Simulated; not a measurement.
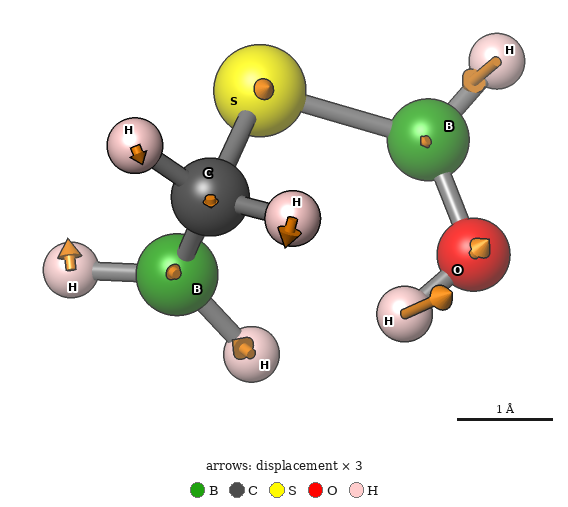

A relaxation of CH$_{6}$B$_{2}$OS. The starting structure is drawn; orange arrows show the displacements, magnified 3 times. The two geometries are superimposed by the best rigid fit.

The picture is a ball-and-stick view, seen at a tilt.

The start comes from PBE-D4/def2-SVP.

The calculation used RKS PBE0-D4/def2-TZVP. Set-up: force threshold 0.005 eV/Å; at most 150 steps.

**Which element moves most?**

Hydrogen: up to 0.33 Å, against 0.11 Å for oxygen.

**What happened in the run?**

Over 10 accepted moves (11 points after the start) the energy falls by 0.062 eV. Largest force component: 0.63 eV/Å at the start, 0.0039 eV/Å at the end. The line search rejected the trial step at point 10 of the run, counted from 0. The largest move after the best rigid fit is that of an H atom, 0.33 Å. By element the largest moves are H 0.33 Å, O 0.11 Å, S 0.09 Å, B 0.06 Å, C 0.05 Å. Near-neighbour distances that change, for instance: C–S 1.890 → 1.848 Å, B–S 1.867 → 1.836 Å, B–H 1.226 → 1.199 Å, H–O 0.987 → 0.965 Å. Among the angles between lasting bonds that change: B–O–H 111.7° → 114.3°, B–C–S 75.7° → 77.7°.

Time and hardware: the PBE0-D4/def2-TZVP relaxation behind this (11 atoms in its input) took 30 s on 4 threads of Arm Neoverse V2. Command: `dft run in.yaml --threads 4 --pin off --events-out ev --progress --plain --max-ram 10444MiB`. The host was shared, and the program was a development build.
